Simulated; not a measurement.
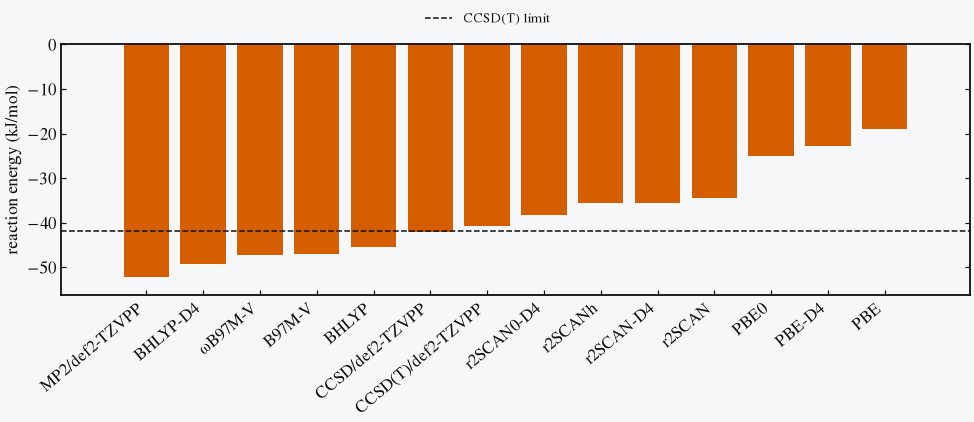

Electronic reaction energy of CH₇AlOSi ([CH3][Al]([OH])[SiH3]) + CH₆N₂S (NC(N)S) → CH₈N₂SSi (NC(S)N[SiH3]) + CH₅AlO ([CH3][AlH][OH]) (SMILES in brackets) at several levels (functionals in def2-TZVPP unless a basis is named), isolated molecules at PBE0-D4 triple-zeta geometries, minima by their frequencies, no zero-point or thermal terms. The line is frozen-core CCSD(T) at the basis limit (MP2 extrapolated from triple and quadruple zeta, plus CCSD(T) less MP2 in a smaller set). No dispersion term is added to BHLYP, r2SCANh, r2SCAN, PBE0 and PBE. The distance of MP2/def2-TZVPP, CCSD/def2-TZVPP and CCSD(T)/def2-TZVPP to the limit includes basis error.

Question: Which level comes closest to the line (CCSD(T) limit), and which misses most?

Answer: Closest CCSD/def2-TZVPP (−42.0 kJ/mol), against −41.9 kJ/mol; farthest PBE (−19.0 kJ/mol).

Question: What range do the values span, the line included?

Answer: From −52.1 kJ/mol (MP2/def2-TZVPP) to −19.0 kJ/mol (PBE).

Caveats: one conformer of each flexible molecule.
